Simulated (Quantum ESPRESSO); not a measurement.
# 1T-BiTeI, 2 layers, AA stacking, stepped through the field along the normal, part 3 of 4

Wanted: a table for 1T-BiTeI, 2 layers, AA stacking against the field along the normal, and what can be fitted to it.

Quantum ESPRESSO 7.5; plane-wave DFT, PBE, GBRV ultrasoft pseudopotentials.

So far. Step 2 (Relaxing cell and ions of the reference):  The last row is no step: it is a fresh SCF in the final cell with a new plane-wave basis, +0 meV from the row before.

## Step 5: Bands along a path, 0 V/Å

Bands along a path place the edges.

Input file m0.bands.in:

```
&control
  prefix = 'm0.bands'
  outdir = './out'
  pseudo_dir = './pseudo'
  calculation = 'bands'
  tefield = .true.
  dipfield = .true.
/
&system
  ibrav = 0
  nat = 6
  ntyp = 3
  ecutwfc = 40
  ecutrho = 200
  occupations = 'smearing'
  smearing = 'fd'
  degauss = 0.002
  edir = 3
  emaxpos = 0.97
  eopreg = 0.04
  eamp = 0.0
  nbnd = 34
/
&electrons
  conv_thr = 1e-07
  mixing_beta = 0.4
  electron_maxstep = 120
  mixing_mode = 'local-TF'
/
ATOMIC_SPECIES
  I   126.9045  i_pbe_v1.uspp.F.UPF
  Bi  208.9804  bi_pbe_v1.uspp.F.UPF
  Te  127.6000  te_pbe_v1.uspp.F.UPF
CELL_PARAMETERS angstrom
  4.34568528800000 0.00000000000000 0.00000000000000
  -2.17284264400000 3.76347385700000 0.00000000000000
  0.00000000000000 0.00000000000000 26.65129627700000
ATOMIC_POSITIONS crystal
  I   0.666666666700 0.333333333300 0.298248842400
  Bi  0.000000000000 0.000000000000 0.376530079000
  Te  0.333333333300 0.666666666700 0.441368918600
  I   0.666666666700 0.333333333300 0.555996538000
  Bi  0.000000000000 0.000000000000 0.634271507800
  Te  0.333333333300 0.666666666700 0.699005126800
K_POINTS crystal_b
4
  0.0000000000 0.0000000000 0.0000000000 10
  0.5000000000 0.0000000000 0.0000000000 10
  0.3333333333 0.3333333333 0.0000000000 10
  0.0000000000 0.0000000000 0.0000000000 1
```

Launch:

```bash
cp -r out/m0.scf.save out/m0.bands.save
cp out/m0.scf.xml out/m0.bands.xml
OMP_NUM_THREADS=1 mpirun -n 4 pw.x -nk 4 -in m0.bands.in > m0.bands.out
```

The program printed:

```text
[banner, memory and clock lines left out]
Program PWSCF v.7.5 starts

          URL

     Presently no symmetry can be used with electric field

     Atomic positions and unit cell read from directory:
     ./out/m0.bands.save/

     G-vector sticks info

     bravais-lattice index     =            0
     lattice parameter (alat)  =       8.2122  a.u.
     unit-cell volume          =    2941.4544 (a.u.)^3
     number of atoms/cell      =            6
     number of atomic types    =            3
     number of electrons       =        56.00
     number of Kohn-Sham states=           34
     kinetic-energy cutoff     =      40.0000  Ry
     charge density cutoff     =     200.0000  Ry
     Exchange-correlation= SLA  PW   PBE  PBE
                           (   1   4   3   4   0   0   0)

     celldm(1)=   8.212155  celldm(2)=   0.000000  celldm(3)=   0.000000
     celldm(4)=   0.000000  celldm(5)=   0.000000  celldm(6)=   0.000000

     crystal axes: (cart. coord. in units of alat)
               a(1) = (   1.000000   0.000000   0.000000 )
               a(2) = (  -0.500000   0.866025   0.000000 )
               a(3) = (   0.000000   0.000000   6.132818 )

     reciprocal axes: (cart. coord. in units 2 pi/alat)
               b(1) = (  1.000000  0.577350 -0.000000 )
               b(2) = (  0.000000  1.154701  0.000000 )
               b(3) = (  0.000000 -0.000000  0.163057 )

     PseudoPot. # 1 for I  read from file:
     ./pseudo/i_pbe_v1.uspp.F.UPF
     Pseudo is Ultrasoft + core correction, Zval =  7.0
     Generated by new atomic code, or converted to UPF format
     Using radial grid of  893 points,  6 beta functions with:
                l(1) =   0
                l(2) =   0
                l(3) =   1
                l(4) =   1
                l(5) =   2
                l(6) =   2
     Q(r) pseudized with  8 coefficients,  rinner =    1.500   1.500   1.500
                                                       1.500   1.500

     PseudoPot. # 2 for Bi read from file:
     ./pseudo/bi_pbe_v1.uspp.F.UPF
     Pseudo is Ultrasoft + core correction, Zval = 15.0
     Generated by new atomic code, or converted to UPF format
     Using radial grid of  899 points,  6 beta functions with:
                l(1) =   0
                l(2) =   0
                l(3) =   1
                l(4) =   1
                l(5) =   2
                l(6) =   2
     Q(r) pseudized with  6 coefficients,  rinner =    1.000   1.000   1.000
                                                       1.000   1.000

     PseudoPot. # 3 for Te read from file:
     ./pseudo/te_pbe_v1.uspp.F.UPF
     Pseudo is Ultrasoft + core correction, Zval =  6.0
     Generated by new atomic code, or converted to UPF format
     Using radial grid of  891 points,  5 beta functions with:
                l(1) =   0
                l(2) =   0
                l(3) =   1
                l(4) =   1
                l(5) =   2
     Q(r) pseudized with  6 coefficients,  rinner =    1.800   1.800   1.800
                                                       1.800   1.800

     atomic species   valence    mass     pseudopotential
     I                 7.00   126.90450     I ( 1.00)
     Bi               15.00   208.98040     Bi( 1.00)
     Te                6.00   127.60000     Te( 1.00)

     No symmetry found

   Cartesian axes

     site n.     atom                  positions (alat units)
         1        I      tau(   1) = (   0.5000000   0.2886751   1.8291058  )
         2        Bi     tau(   2) = (   0.0000000   0.0000000   2.3091904  )
         3        Te     tau(   3) = (  -0.0000000   0.5773503   2.7068352  )
         4        I      tau(   4) = (   0.5000000   0.2886751   3.4098255  )
         5        Bi     tau(   5) = (   0.0000000   0.0000000   3.8898716  )
         6        Te     tau(   6) = (  -0.0000000   0.5773503   4.2868711  )

     number of k points=    31  Fermi-Dirac smearing, width (Ry)=  0.0020
                       cart. coord. in units 2pi/alat
        k(    1) = (   0.0000000   0.0000000   0.0000000), wk =   0.0645161
        k(    2) = (   0.0500000   0.0288675   0.0000000), wk =   0.0645161
        k(    3) = (   0.1000000   0.0577350   0.0000000), wk =   0.0645161
        k(    4) = (   0.1500000   0.0866025   0.0000000), wk =   0.0645161
        k(    5) = (   0.2000000   0.1154701   0.0000000), wk =   0.0645161
        k(    6) = (   0.2500000   0.1443376   0.0000000), wk =   0.0645161
        k(    7) = (   0.3000000   0.1732051   0.0000000), wk =   0.0645161
        k(    8) = (   0.3500000   0.2020726   0.0000000), wk =   0.0645161
        k(    9) = (   0.4000000   0.2309401   0.0000000), wk =   0.0645161
        k(   10) = (   0.4500000   0.2598076   0.0000000), wk =   0.0645161
        k(   11) = (   0.5000000   0.2886751   0.0000000), wk =   0.0645161
        k(   12) = (   0.4833333   0.3175426   0.0000000), wk =   0.0645161
        k(   13) = (   0.4666667   0.3464102   0.0000000), wk =   0.0645161
        k(   14) = (   0.4500000   0.3752777   0.0000000), wk =   0.0645161
        k(   15) = (   0.4333333   0.4041452   0.0000000), wk =   0.0645161
        k(   16) = (   0.4166667   0.4330127   0.0000000), wk =   0.0645161
        k(   17) = (   0.4000000   0.4618802   0.0000000), wk =   0.0645161
        k(   18) = (   0.3833333   0.4907477   0.0000000), wk =   0.0645161
        k(   19) = (   0.3666667   0.5196152   0.0000000), wk =   0.0645161
        k(   20) = (   0.3500000   0.5484828   0.0000000), wk =   0.0645161
        k(   21) = (   0.3333333   0.5773503   0.0000000), wk =   0.0645161
        k(   22) = (   0.3000000   0.5196152   0.0000000), wk =   0.0645161
        k(   23) = (   0.2666667   0.4618802   0.0000000), wk =   0.0645161
        k(   24) = (   0.2333333   0.4041452   0.0000000), wk =   0.0645161
        k(   25) = (   0.2000000   0.3464102   0.0000000), wk =   0.0645161
        k(   26) = (   0.1666667   0.2886751   0.0000000), wk =   0.0645161
        k(   27) = (   0.1333333   0.2309401   0.0000000), wk =   0.0645161
        k(   28) = (   0.1000000   0.1732051   0.0000000), wk =   0.0645161
        k(   29) = (   0.0666667   0.1154701   0.0000000), wk =   0.0645161
        k(   30) = (   0.0333333   0.0577350   0.0000000), wk =   0.0645161
        k(   31) = (   0.0000000   0.0000000   0.0000000), wk =   0.0645161

     Dense  grid:   140537 G-vectors     FFT dimensions: (  40,  40, 240)

     Smooth grid:   100775 G-vectors     FFT dimensions: (  36,  36, 216)

     Check: negative core charge=   -0.000003

     The potential is recalculated from file :
     ./out/m0.bands.save/charge-density

     negative rho (up, down):  8.761E-02 0.000E+00

[...]
-22.7206 -22.7069 -22.7031 -22.6947 -22.6943 -22.3186 -22.3061 -22.3027
   -22.2949 -22.2917 -11.9096 -11.4059 -10.8500 -10.4567  -9.5620  -9.1834
    -4.0977  -3.5971  -2.9206  -2.4726  -2.2832  -2.0316  -1.7850  -1.2662
    -1.0170  -0.9613  -0.4976  -0.4304   2.0481   2.6591   2.7896   2.8941
     3.4201   3.7370

          k = 0.4833 0.3175 0.0000 ( 12588 PWs)   bands (ev):

   -22.7204 -22.7068 -22.7032 -22.6947 -22.6942 -22.3184 -22.3060 -22.3027
   -22.2948 -22.2918 -11.9072 -11.4034 -10.8443 -10.4511  -9.5683  -9.1900
    -4.0913  -3.5909  -2.9314  -2.5063  -2.3016  -2.0565  -1.7751  -1.2267
    -1.0494  -0.9585  -0.5253  -0.4014   2.0882   2.6652   2.7867   2.9198
     3.4039   3.7396

          k = 0.4667 0.3464 0.0000 ( 12592 PWs)   bands (ev):

   -22.7200 -22.7066 -22.7035 -22.6950 -22.6943 -22.3180 -22.3057 -22.3030
   -22.2949 -22.2921 -11.9000 -11.3960 -10.8274 -10.4343  -9.5871  -9.2097
    -4.0722  -3.5723  -2.9678  -2.5838  -2.3667  -2.1105  -1.7490  -1.1758
    -1.0864  -0.9517  -0.5886  -0.3428   2.1974   2.6748   2.7903   2.9916
     3.3636   3.7473

          k = 0.4500 0.3753 0.0000 ( 12572 PWs)   bands (ev):

   -22.7192 -22.7062 -22.7039 -22.6954 -22.6944 -22.3174 -22.3053 -22.3034
   -22.2950 -22.2925 -11.8887 -11.3842 -10.7994 -10.4064  -9.6184  -9.2423
    -4.0410  -3.5420  -3.0377  -2.6724  -2.4644  -2.1823  -1.7134  -1.2459
    -1.0285  -0.9408  -0.6393  -0.2924   2.3489   2.6691   2.8187   3.1019
     3.3217   3.7594

          k = 0.4333 0.4041 0.0000 ( 12586 PWs)   bands (ev):

   -22.7184 -22.7057 -22.7046 -22.6959 -22.6945 -22.3166 -22.3048 -22.3039
   -22.2952 -22.2931 -11.8738 -11.3687 -10.7607 -10.3677  -9.6619  -9.2877
    -3.9983  -3.5009  -3.1380  -2.7616  -2.5656  -2.2733  -1.6749  -1.3379
    -1.0249  -0.9098  -0.6340  -0.2671   2.5098   2.6405   2.8748   3.2382
     3.3067   3.7752

          k = 0.4167 0.4330 0.0000 ( 12574 PWs)   bands (ev):

   -22.7173 -22.7055 -22.7049 -22.6965 -22.6947 -22.3156 -22.3049 -22.3037
   -22.2954 -22.2938 -11.8565 -11.3507 -10.7118 -10.3187  -9.7171  -9.3451
    -3.9459  -3.4513  -3.2507  -2.8534  -2.6650  -2.3708  -1.6398  -1.4336
    -1.0450  -0.8744  -0.6085  -0.2616   2.5707   2.6811   2.9433   3.3321
     3.3861   3.7942

          k = 0.4000 0.4619 0.0000 ( 12568 PWs)   bands (ev):

   -22.7162 -22.7062 -22.7042 -22.6973 -22.6949 -22.3146 -22.3056 -22.3028
   -22.2956 -22.2946 -11.8381 -11.3316 -10.6541 -10.2602  -9.7826  -9.4131
    -3.8872  -3.3990  -3.3531  -2.9414  -2.7747  -2.4603  -1.6238  -1.5080
    -1.0436  -0.8427  -0.6200  -0.2601   2.5181   2.8042   3.0159   3.3768
     3.5308   3.8179

          k = 0.3833 0.4907 0.0000 ( 12562 PWs)   bands (ev):

   -22.7151 -22.7071 -22.7033 -22.6980 -22.6951 -22.3136 -22.3064 -22.3017
   -22.2959 -22.2954 -11.8202 -11.3130 -10.5895 -10.1941  -9.8555  -9.4892
    -3.8294  -3.4356  -3.3427  -3.0223  -2.8836  -2.5448  -1.6514  -1.5186
    -1.0197  -0.8187  -0.6736  -0.2599   2.4716   2.8914   3.1019   3.4058
     3.6453   3.8550

          k = 0.3667 0.5196 0.0000 ( 12558 PWs)   bands (ev):

   -22.7141 -22.7080 -22.7023 -22.6988 -22.6953 -22.3128 -22.3072 -22.3004
   -22.2963 -22.2962 -11.8047 -11.2968 -10.5230 -10.1246  -9.9301  -9.5681
    -3.7874  -3.4653  -3.3072  -3.1187  -2.9386  -2.6346  -1.6780  -1.5026
    -0.9832  -0.8224  -0.7263  -0.2686   2.4431   2.9399   3.1975   3.4049
     3.7001   3.9130

          k = 0.3500 0.5485 0.0000 ( 12594 PWs)   bands (ev):

   -22.7134 -22.7086 -22.7013 -22.6997 -22.6954 -22.3122 -22.3078 -22.2992
   -22.2972 -22.2965 -11.7937 -11.2854 -10.4654 -10.0626  -9.9939  -9.6372
    -3.7727  -3.4341  -3.2955  -3.2315  -2.9174  -2.7281  -1.6798  -1.4943
    -0.9473  -0.8641  -0.7390  -0.2831   2.4318   2.9630   3.2814   3.3802
     3.7125   3.9637

          k = 0.3333 0.5774 0.0000 ( 12594 PWs)   bands (ev):

   -22.7132 -22.7089 -22.7005 -22.7004 -22.6955 -22.3120 -22.3081 -22.2983
   -22.2979 -22.2967 -11.7896 -11.2811 -10.4399 -10.0340 -10.0219  -9.6687
    -3.7724  -3.3604  -3.3489  -3.2769  -2.8743  -2.7918  -1.6729  -1.4960
    -0.9348  -0.8816  -0.7413  -0.2907   2.4303   2.9695   3.3258   3.3552
     3.7127   3.9817

          k = 0.3000 0.5196 0.0000 ( 12568 PWs)   bands (ev):

   -22.7138 -22.7082 -22.7018 -22.6995 -22.6951 -22.3125 -22.3074 -22.2997
   -22.2981 -22.2953 -11.8106 -11.3033 -10.5383 -10.1401  -9.9093  -9.5465
    -3.7552  -3.5047  -3.2510  -3.1271  -2.9814  -2.6117  -1.7385  -1.4486
    -0.9392  -0.8811  -0.7068  -0.2547   2.4209   2.9492   3.2689   3.3505
     3.7188   3.9256

          k = 0.2667 0.4619 0.0000 ( 12566 PWs)   bands (ev):

   -22.7148 -22.7070 -22.7029 -22.6997 -22.6945 -22.3133 -22.3063 -22.3010
   -22.2990 -22.2938 -11.8828 -11.3799 -10.7204 -10.3224  -9.6758  -9.3057
    -3.7055  -3.5280  -3.1874  -3.0145  -2.8578  -2.3691  -1.8148  -1.4014
    -0.9714  -0.7925  -0.6374  -0.1725   2.3907   2.8767   3.2091   3.2967
     3.7000   3.8110

          k = 0.2333 0.4041 0.0000 ( 12536 PWs)   bands (ev):

   -22.7153 -22.7061 -22.7036 -22.7002 -22.6944 -22.3136 -22.3052 -22.3018
   -22.2999 -22.2934 -12.0094 -11.5148 -10.8985 -10.4904  -9.4062  -9.0322
    -3.6057  -3.4530  -3.0714  -2.9327  -2.5807  -2.1426  -1.7501  -1.4217
    -0.9297  -0.6885  -0.5558  -0.0817   2.3657   2.7612   3.1073   3.2488
     3.6312   3.6959

          k = 0.2000 0.3464 0.0000 ( 12566 PWs)   bands (ev):

   -22.7153 -22.7057 -22.7038 -22.7006 -22.6952 -22.3133 -22.3046 -22.3024
   -22.3007 -22.2942 -12.1764 -11.6917 -11.0543 -10.6306  -9.1329  -8.7554
    -3.4095  -3.3428  -2.8801  -2.7613  -2.3198  -1.9307  -1.5516  -1.3903
    -0.9149  -0.5749  -0.4595   0.0036   2.3300   2.6522   3.0039   3.1194
     3.5480   3.5868

          k = 0.1667 0.2887 0.0000 ( 12556 PWs)   bands (ev):

   -22.7148 -22.7060 -22.7035 -22.7008 -22.6969 -22.3125 -22.3046 -22.3024
   -22.3010 -22.2959 -12.3592 -11.8835 -11.1885 -10.7488  -8.8793  -8.4968
    -3.2060  -3.0939  -2.6314  -2.5011  -2.1025  -1.6987  -1.3410  -1.2526
    -0.8838  -0.4861  -0.3594   0.0854   2.2486   2.5392   2.9098   2.9408
     3.4046   3.4934

          k = 0.1333 0.2309 0.0000 ( 12536 PWs)   bands (ev):

   -22.7140 -22.7070 -22.7027 -22.7008 -22.6987 -22.3114 -22.3051 -22.3020
   -22.3013 -22.2978 -12.5341 -12.0655 -11.3035 -10.8502  -8.6647  -8.2734
    -2.9996  -2.6850  -2.3680  -2.1341  -1.9488  -1.4733  -1.1751  -1.0787
    -0.7271  -0.4612  -0.2465   0.1704   2.1192   2.3847   2.7123   2.8640
     3.1398   3.3793

          k = 0.1000 0.1732 0.0000 ( 12585 PWs)   bands (ev):

   -22.7131 -22.7084 -22.7022 -22.7013 -22.6995 -22.3104 -22.3061 -22.3029
   -22.3009 -22.2989 -12.6838 -12.2203 -11.3983 -10.9348  -8.5009  -8.0966
    -2.7337  -2.2000  -2.0922  -1.8469  -1.6844  -1.3094  -1.0425  -0.8791
    -0.5236  -0.4657  -0.1462   0.2509   1.9663   2.2126   2.5280   2.6878
     2.8436   3.1286

          k = 0.0667 0.1155 0.0000 ( 12599 PWs)   bands (ev):

   -22.7124 -22.7101 -22.7034 -22.7004 -22.6995 -22.3095 -22.3072 -22.3045
   -22.3000 -22.2991 -12.7971 -12.3370 -11.4699 -10.9993  -8.3901  -7.9713
    -2.4763  -1.8118  -1.7504  -1.6491  -1.2595  -1.1315  -0.9396  -0.7200
    -0.5087  -0.3253  -0.1310   0.2862   1.8044   2.0965   2.3285   2.3644
     2.6371   2.7800

          k = 0.0333 0.0577 0.0000 ( 12601 PWs)   bands (ev):

   -22.7119 -22.7113 -22.7042 -22.6996 -22.6994 -22.3089 -22.3082 -22.3054
   -22.2993 -22.2991 -12.8675 -12.4092 -11.5146 -11.0398  -8.3278  -7.8975
    -2.3363  -1.5710  -1.4665  -1.3446  -0.9556  -0.8883  -0.8210  -0.6393
    -0.5226  -0.2623  -0.1888   0.2233   1.6102   1.9852   2.1279   2.1579
     2.4980   2.5510

          k = 0.0000 0.0000 0.0000 ( 12575 PWs)   bands (ev):

   -22.7117 -22.7117 -22.7045 -22.6993 -22.6993 -22.3086 -22.3086 -22.3057
   -22.2990 -22.2990 -12.8913 -12.4337 -11.5298 -11.0537  -8.3079  -7.8732
    -2.3030  -1.4710  -1.2732  -1.2732  -0.8016  -0.8016  -0.7427  -0.6089
    -0.6089  -0.1840  -0.1840   0.0941   1.5085   1.8919   2.0679   2.0679
     2.4895   2.4895

     XML data file, pseudopotentials, collected wavefunctions

                                        0.00s GPU  (     275 calls)
[key lines of the parts left out:]
Dipole field          0.0006 Ry au,
```

The job ended after 72 s (4 MPI ranks of Arm Neoverse V1, shared host; peak memory 0.59 GiB; 4.8 min of CPU time).

This step gave:

- valence top, on the run's zero: 0.2862 eV
- conduction bottom, on the run's zero: 1.508 eV
- gap by band count: 1.222 eV

Band numbers count within the set of bands kept for display. Electronic bands along the path, in eV, zero at the highest filled level of the SCF mesh; v1 is the highest filled band, c1 the lowest empty one:

```
point     v4     v3     v2     v1    c1    c2    c3    c4
    Γ  -0.81  -0.39  -0.39  -0.11  1.30  1.69  1.86  1.86
    M  -1.22  -1.17  -0.70  -0.63  1.84  2.46  2.59  2.69
    K  -1.14  -1.09  -0.95  -0.49  2.23  2.77  3.12  3.15
    Γ  -0.81  -0.39  -0.39  -0.11  1.30  1.69  1.86  1.86
```

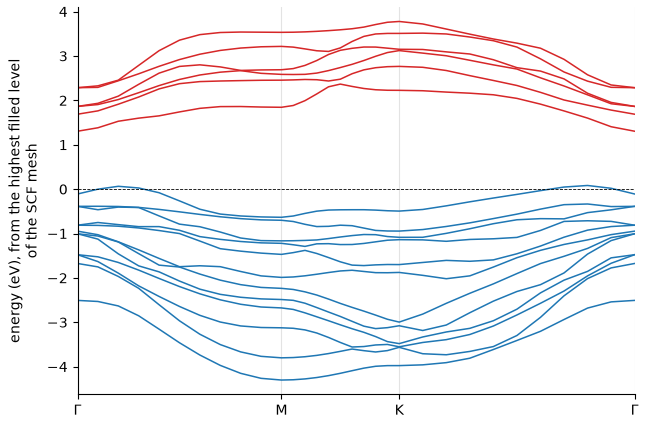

Electronic bands along the path; lines of filled and empty bands in two colours.

Along this path the valence top lies between K and Γ and the conduction bottom at Γ.

## Step 6: Ground state, 0.05 V/Å

Input file m1.scf.in:

```
&control
  prefix = 'm1.scf'
  outdir = './out'
  pseudo_dir = './pseudo'
  calculation = 'scf'
  tprnfor = .true.
  tefield = .true.
  dipfield = .true.
/
&system
  ibrav = 0
  nat = 6
  ntyp = 3
  ecutwfc = 40
  ecutrho = 200
  occupations = 'smearing'
  smearing = 'fd'
  degauss = 0.002
  edir = 3
  emaxpos = 0.97
  eopreg = 0.04
  eamp = 0.00097235
  nbnd = 34
/
&electrons
  conv_thr = 1e-09
  mixing_beta = 0.4
  electron_maxstep = 120
  mixing_mode = 'plain'
  startingpot = 'file'
/
ATOMIC_SPECIES
  I   126.9045  i_pbe_v1.uspp.F.UPF
  Bi  208.9804  bi_pbe_v1.uspp.F.UPF
  Te  127.6000  te_pbe_v1.uspp.F.UPF
CELL_PARAMETERS angstrom
  4.34568528800000 0.00000000000000 0.00000000000000
  -2.17284264400000 3.76347385700000 0.00000000000000
  0.00000000000000 0.00000000000000 26.65129627700000
ATOMIC_POSITIONS crystal
  I   0.666666666700 0.333333333300 0.298248842400
  Bi  0.000000000000 0.000000000000 0.376530079000
  Te  0.333333333300 0.666666666700 0.441368918600
  I   0.666666666700 0.333333333300 0.555996538000
  Bi  0.000000000000 0.000000000000 0.634271507800
  Te  0.333333333300 0.666666666700 0.699005126800
K_POINTS automatic
  6 6 1 0 0 0
```

Launch:

```bash
cp -r out/m0.scf.save out/m1.scf.save
OMP_NUM_THREADS=1 mpirun -n 4 pw.x -nk 2 -in m1.scf.in > m1.scf.out
```

The program printed:

```text
[banner, memory and clock lines left out]
Program PWSCF v.7.5 starts
[...]
number of electrons       =        56.00
     number of Kohn-Sham states=           34
     kinetic-energy cutoff     =      40.0000  Ry
     charge density cutoff     =     200.0000  Ry
[...]
number of k points=    20  Fermi-Dirac smearing, width (Ry)=  0.0020
[...]
Dense  grid:   140537 G-vectors     FFT dimensions: (  40,  40, 240)
[...]
The initial density is read from file :
[...]
negative rho (up, down):  8.761E-02 0.000E+00
[...]
Starting wfcs are   34 randomized atomic wfcs
[...]
negative rho (up, down):  8.767E-02 0.000E+00
[...]
estimated scf accuracy    <       0.01523783 Ry
[...]
negative rho (up, down):  8.763E-02 0.000E+00
[...]
estimated scf accuracy    <       0.38561358 Ry
[...]
negative rho (up, down):  8.762E-02 0.000E+00
[...]
estimated scf accuracy    <       0.00032909 Ry
[...]
negative rho (up, down):  8.762E-02 0.000E+00
[...]
estimated scf accuracy    <       0.00016406 Ry
[...]
negative rho (up, down):  8.762E-02 0.000E+00
[...]
estimated scf accuracy    <       0.00009847 Ry
[...]
negative rho (up, down):  8.761E-02 0.000E+00
[...]
estimated scf accuracy    <       0.00001687 Ry
[...]
negative rho (up, down):  8.762E-02 0.000E+00
[...]
estimated scf accuracy    <       0.00000066 Ry
[...]
negative rho (up, down):  8.762E-02 0.000E+00
[...]
estimated scf accuracy    <       0.00000035 Ry
[...]
negative rho (up, down):  8.762E-02 0.000E+00
[...]
estimated scf accuracy    <       0.00000015 Ry
[...]
negative rho (up, down):  8.762E-02 0.000E+00
[...]
estimated scf accuracy    <          4.5E-09 Ry
[...]
negative rho (up, down):  8.762E-02 0.000E+00
[...]
estimated scf accuracy    <          2.1E-09 Ry
[...]
negative rho (up, down):  8.762E-02 0.000E+00
[...]
Computed dipole along edir(3) :
        Dipole                0.2410 Ry au,          0.6125 Debye
        Dipole field          0.0010 Ry au,
        E field amplitude [Ha a.u.]:  9.7235E-04
        Potential amp.       -0.0055 Ry
        Total length         48.3491 bohr
[...]
the Fermi energy is     0.8501 ev
!    total energy              =    -555.00467328 Ry
     estimated scf accuracy    <          2.8E-10 Ry
     smearing contrib. (-TS)   =      -0.00000000 Ry
     internal energy E=F+TS    =    -555.00467328 Ry
[...]
one-electron contribution =   -1680.17810691 Ry
     hartree contribution      =     855.93148621 Ry
     xc contribution           =    -254.85638856 Ry
     ewald contribution        =     524.09855652 Ry
     electric field correction =      -0.00022055 Ry
     convergence has been achieved in  12 iterations
     negative rho (up, down):  8.762E-02 0.000E+00
[...]
Total force =     0.006200     Total SCF correction =     0.000040
[...]
```

Wall time 79 s (4 MPI ranks); peak memory 0.87 GiB; 5.3 min of CPU time.

Numbers from this step:

| Item | Value |
| --- | --- |
| free energy | -7551.2233 eV |
| Fermi energy | 0.8501 eV |
| dipole along the normal | 0.1275 e·Å |
| valence top, on the run's zero | 0.1982 eV |
| conduction bottom, on the run's zero | 1.528 eV |
| gap by band count | 1.330 eV |

(Continued in part 4 of 4.)

[Logs are printed without paths, hosts, clocks, repeated set-up lines and the standing remarks that a program may print on its own settings, such as how far it seeks lower states.]

[Hosts, paths, dates, database ids (printed as entryN), source tags and the programs' standing remarks are cut or masked in the printed files.]

[Maps of the electrostatic potential energy from the unnamed code leave out the sawtooth potential of an applied field or a dipole correction, so their vacuum need not be flat; planar profiles and work functions include it.]
